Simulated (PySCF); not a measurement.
C4H5F3

Input file:

```
{"job": {"kind": "nmr", "xc": "PBE0", "basis": "pcSseg-1", "pop": false}, "charge": 0, "multiplicity": 1}
F      1.293400     0.302300     1.460500
C      1.410900     0.086800     0.142900
F      2.110800     1.125100    -0.350900
F      2.204100    -0.991600     0.003800
C      0.093200    -0.087800    -0.549500
C     -1.025700    -0.772600     0.181400
C     -1.090100     0.699200    -0.065000
H      0.220800    -0.259100    -1.610200
H     -0.832000    -1.114100     1.186600
H     -1.666000    -1.426600    -0.389200
H     -0.942500     1.364500     0.771900
H     -1.775700     1.073500    -0.808400
```

Launched as:

```sh
OMP_NUM_THREADS=1 python probes_run.py task.json out
```

Geometry: GFN2-xTB, NEB image 0 of 0 to 8.

Level of theory: PBE0/pcSseg-1, SCF density, gas phase, non-relativistic (PySCF 2.14.0).

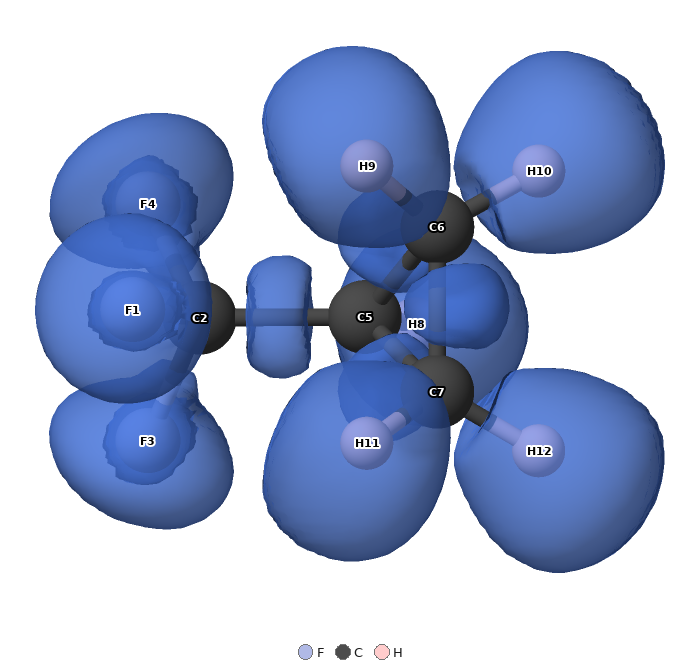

Figure 1. Isosurface of the electron localisation function at 0.75 (blue), seen at a tilt. Only the valence region is drawn (cores and ρ < 0.01 e/Å³ removed).

Q: Where are the electrons localised?

A: The surface consists of four regions between bonded C–C atoms (shared pairs), five regions around hydrogen nuclei and three regions on F in which the atom's valence shell and bonds are merged. Along the contacts the grid gives the following. C–F (1.34 Å): the ELF peaks at about 0.85 between the atoms; a shared but strongly polarised pair. C–C (1.49 Å): the ELF peaks at about 0.90 between the atoms: a shared electron pair.

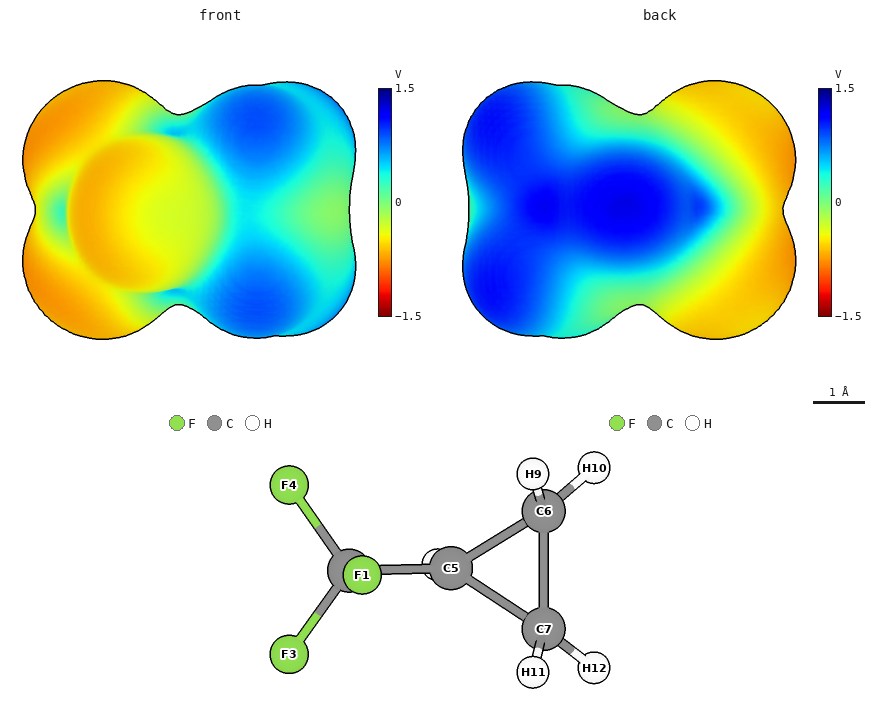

Figure 2. The electrostatic potential painted on the density surface at 0.002 e/bohr³, seen from the front and from behind; the colour scale runs from red (negative) to blue (positive). The bare structure is drawn below in the same view.

Q: Describe the electrostatic potential map.

A: The most negative region (about −0.8 V) lies over F3 and F4, the most positive (about +1.2 V) over C5, C6, C7 and H8.

Q: How polar is the molecule by this calculation?

A: Its dipole moment is 2.60 D.

The PBE0/pcSseg-1 NMR shielding run behind this (12 atoms in its input) took 14 s on one thread of Intel Xeon Platinum 8581C, with a peak memory of 0.7 GiB. The host was shared with other jobs.
